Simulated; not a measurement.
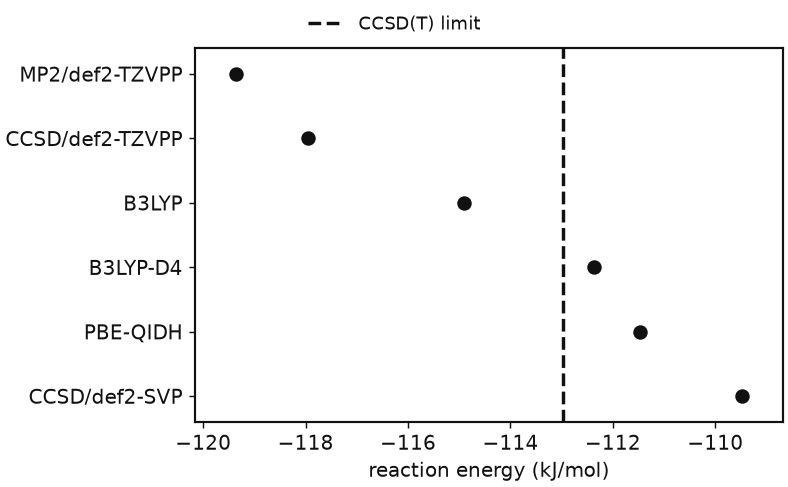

Electronic reaction energy of CH₈BNSi (CB(N)[SiH3]) + GaHOF₂ ([OH][Ga]([F])[F]) → GaSiH₃OF₂ ([F][Ga]([F])[O][SiH3]) + CH₆BN (CBN) (SMILES in brackets) at several levels (functionals in def2-TZVPP unless a basis is named), isolated molecules at PBE0-D4 triple-zeta geometries, minima by their frequencies, no zero-point or thermal terms. The line is frozen-core CCSD(T) at the basis limit (MP2 extrapolated from triple and quadruple zeta, plus CCSD(T) less MP2 in a smaller set). PBE-QIDH holds a correlation term that converges slowly with the basis, so part of the distance to the limit is basis error. No dispersion term is added to B3LYP and PBE-QIDH. The distance of MP2/def2-TZVPP, CCSD/def2-TZVPP and CCSD/def2-SVP to the limit includes basis error.

**What range do the values span, the line included?**

From −119.4 kJ/mol (MP2/def2-TZVPP) to −109.5 kJ/mol (CCSD/def2-SVP).

**Which level comes closest to the line (CCSD(T) limit), and which misses most?**

Closest B3LYP-D4 (−112.4 kJ/mol), against −113.0 kJ/mol; farthest MP2/def2-TZVPP (−119.4 kJ/mol).

Known limits of this run: no scalar relativity up to krypton; outer-core shells are correlated without core-valence functions, which makes the correlated values less sure; one conformer of each flexible molecule.
